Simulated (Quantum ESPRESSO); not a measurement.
# Dipole at the next field: 1T-CaF2, 2 layers, AA' stacking

**Set-up.** Quantum ESPRESSO 7.5, LDA, GBRV ultrasoft; sawtooth field along the normal with dipole correction, ions clamped, threshold 1e-9 Ry; cell area 11.482 Å².

```tsv
field (V/Å)	dipole (e Å a cell)
0	−0.03056
0.1	−0.00502
0.2	0.02057
```

One more run was made and is withheld. What is the dipole at 0.4 V/Å, and what electrostatic thickness 4πα/A follows from the rows?

**Fit.** The slope is (0.02057 − (−0.03056))/0.2 = 0.2556 e Å²/V, so 4πα/A = 180.95 × 0.2556/11.482 = 4.03 Å. Linear response gives p = −0.03056 + 0.2556 × (0.4) = 0.07170 e Å; a parabola through the three rows gives 0.07190.

What the calculation gave: p = 0.07176 e Å. The line misses by 0.1 % of the induced dipole and the parabola by 0.1 %. The response is linear over this range.

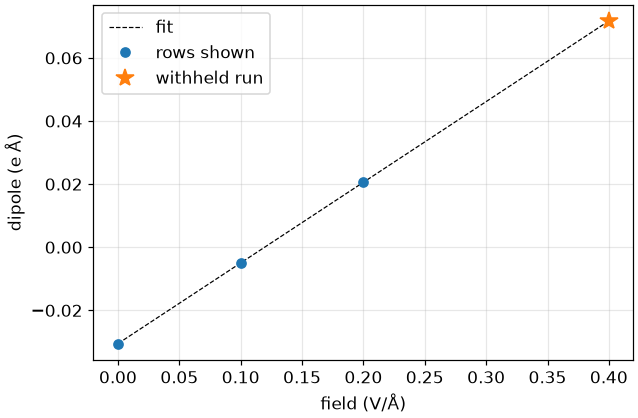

The rows shown, the fit and the withheld run.

Caveats: Electrons alone respond; local and semilocal functionals tend to overscreen.

Measured cost of this study's runs, whether or not they are used above (Quantum ESPRESSO's pw.x, SCF, LDA, CaF2, 6 atoms, k-mesh 12×12×1, cutoff 40 Ry): 4 runs, 62 to 82 s each, on 4 MPI ranks of Arm Neoverse V2, shared host.

[Logs are printed without paths, hosts, clocks, repeated set-up lines and the standing remarks that a program may print on its own settings, such as how far it seeks lower states.]
